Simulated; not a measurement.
# Distances in amorphous Ge₂₄Sb₁₀Te₃₉

Amorphous Ge₂₄Sb₁₀Te₃₉ at 5.72 g/cm³. 73 atoms were held at 1400 K for 1.05 ps with the machine-learned potential MACE-MP-0b2 and cooled to 300 K within 4 ps, which gives the atoms little time to settle. After that the atoms were relaxed with PBE+D3(BJ) in the fixed cell. g(r) compares the number of pairs at each distance with that of a uniform spread of atoms; distances are smeared by 0.09 Å.

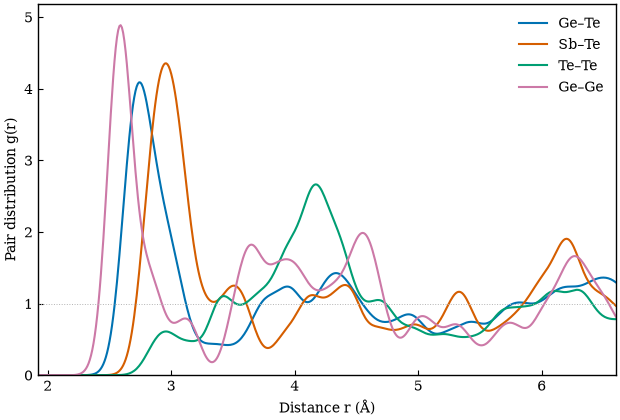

g(r) of Ge–Te peaks at 2.7 Å. Counted to 3.3 Å, a Ge atom has 2.8 Te neighbours on average, and 0.1 Å more makes that 3.0. g(r) of Sb–Te peaks at 3.0 Å. Counted to 3.8 Å, a Sb atom has 4.4 Te neighbours on average, and 0.1 Å less or more makes that 4.3 or 4.5. The curves end at 6.6 Å, half the width of the periodic box.

Unless a measurement is named, the values are calculated.

The run (relaxation of atoms, PBE+D3(BJ), Ge24Sb10Te39, 73 atoms, k-mesh 1×1×1, cutoff 420 eV) took 12 min on 4 threads of Arm Neoverse V2, shared host.
